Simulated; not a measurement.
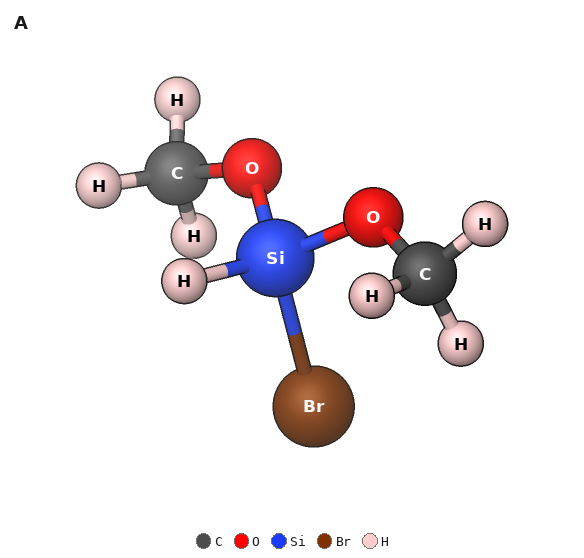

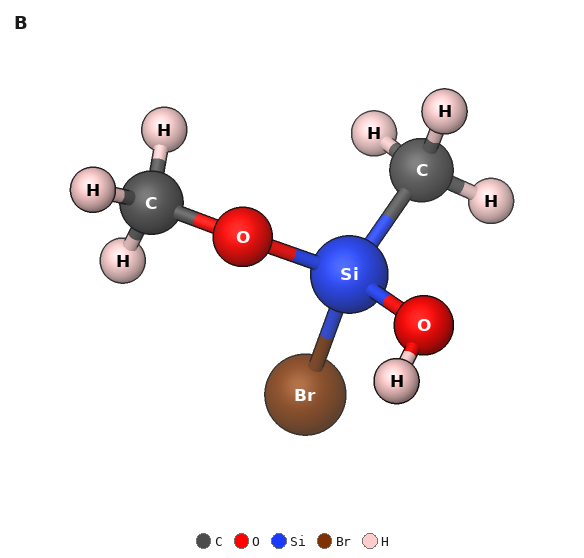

2 stationary structures of one formula. Geometries: PBE0-D4/def2-TZVP. Electronic energies: r2SCAN-D4/def2-TZVPP, without zero-point energy. No frequency run is at hand to confirm each as a minimum. Each is one conformer, not always the lowest.

Which structure is the most stable?

B is lowest; A lies 116.6 kJ/mol above it. A is `CO[SiH](Br)OC`, B is `CO[Si@@](C)(O)Br`.

Cost: of two timed runs behind this (r2SCAN-D4/def2-TZVPP single point), the shorter needed 4.9 s of wall time and the longer 5.5 s, on one NVIDIA H100 GPU, with 2 threads of AMD EPYC 7R13. Shared hosts and GPUs; development build.
